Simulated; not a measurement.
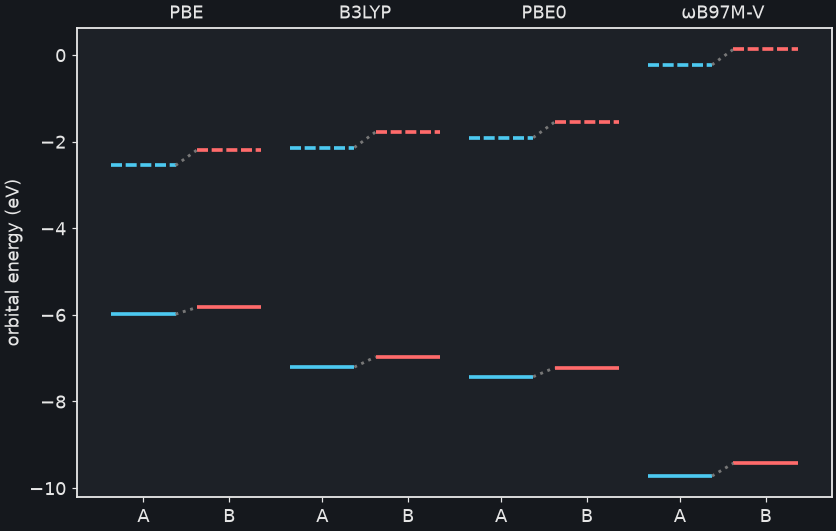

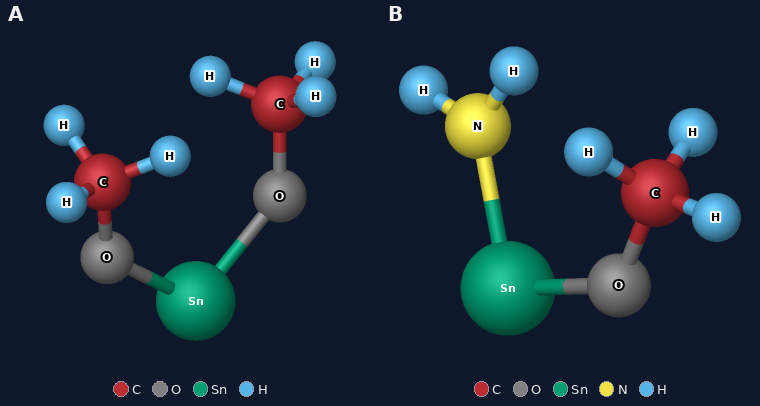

One change: A, C₂H₆O₂Sn (SMILES C[O][Sn][O]C), becomes B, CH₅NOSn (SMILES C[O][Sn][NH2]). CH₃O (bound through O) on Sn is replaced by NH₂. HOMO (solid) and LUMO (dashed) computed in def2-TZVPP at PBE0-D4/def2-TZVP geometries, both minima by their frequencies, gas phase. Empty levels above zero depend strongly on the basis.

What does the change do to HOMO and LUMO?

Answer. PBE: the HOMO rises by 0.16 eV, the LUMO rises by 0.36 eV, and the separation goes from 3.44 to 3.63 eV. B3LYP: the HOMO rises by 0.24 eV, the LUMO rises by 0.36 eV, and the separation goes from 5.07 to 5.19 eV. PBE0: the HOMO rises by 0.21 eV, the LUMO rises by 0.36 eV, and the separation goes from 5.52 to 5.67 eV. ωB97M-V: the HOMO rises by 0.30 eV, the LUMO rises by 0.36 eV, and the separation goes from 9.50 to 9.56 eV.

Do the functionals agree on the effect?

Answer. They agree on the direction for both levels; the HOMO shift lies between 0.16 and 0.30 eV and the LUMO shift between 0.36 and 0.36 eV, while the separations themselves differ by up to 6.1 eV between functionals.

Caveats: core potentials past krypton; spin-orbit coupling is left out, and with Sn it can shift these values; one conformer of each flexible molecule.
